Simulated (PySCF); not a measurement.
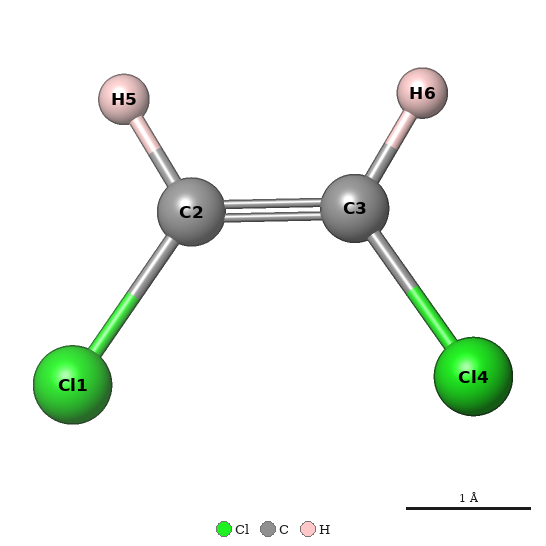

Orthographic view. Distant atoms are faded towards the background colour. The computed structure is the end point of a PBE0-D3(BJ)/def2-SVP optimisation. No frequency run is at hand to confirm it as a minimum.

Write a Z-matrix (Å, degrees) in the order of the atom numbers, with these reference atoms: 2 to 1; 3 to 2, 1; 4 to 3, 2, 1; 5 to 2, 3, 4; 6 to 3, 2, 5.

```
Cl 
C    1   1.712
C    2   1.334   1   124.6
Cl   3   1.712   2   124.5   1     0.0
H    2   1.092   3   120.4   4   180.0
H    3   1.092   2   120.4   5     0.0
```

Time and hardware: the PBE0-D3(BJ)/def2-SVP geometry optimisation behind this took 9.8 s of wall time on one thread of Arm Neoverse V2. Shared host.
